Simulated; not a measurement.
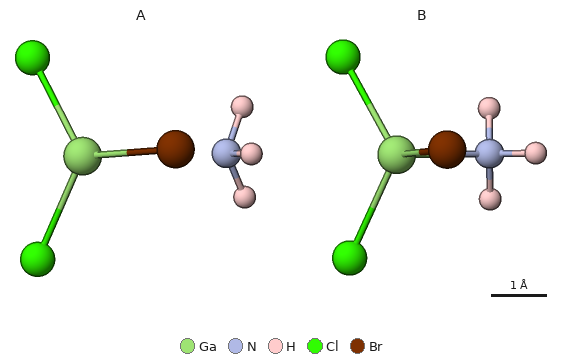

Two geometries of GaNH3BrCl2, drawn at one scale. One is the start of a relaxation, the other its converged end. A ball-and-stick model, seen at a tilt.

Method: RKS PBE0-D4/def2-SVP. Settings: no spin polarisation; force threshold 0.03 eV/Å; at most 50 steps.

> Which of the two is the end point?

Structure B is the relaxed one. The run was meant to prepare an end point of a later path (reaction) calculation, from a guessed geometry; whether the relaxed structure still is that end point isn't judged here. An H atom moves most after the best rigid fit: 0.68 Å. Largest moves by element: H 0.68 Å, Cl 0.64 Å, Ga 0.64 Å, N 0.42 Å, Br 0.30 Å. Near-neighbour distances that change, for instance: Ga–N 3.102 → 2.070 Å, Br–Ga 2.383 → 2.303 Å, Cl–Ga 2.124 → 2.164 Å, H–N 1.037 → 1.022 Å. New bonds form, among them: Ga–N (3.10 → 2.07 Å). Among the angles between lasting bonds that change: Cl–Ga–Cl 120.6° → 116.3°, Cl–Ga–Br 119.7° → 117.2°. Over 9 geometry steps the energy falls by 1.162 eV. The largest force component goes from 1.3 to 0.009 eV/Å. The run took 36 s on 4 threads of Arm Neoverse V1, on a shared host, peak memory 0.4 GiB.

Limits of the set-up: the start holds two separate molecules, 2.8 Å apart at their closest, whose relative position is a soft coordinate.
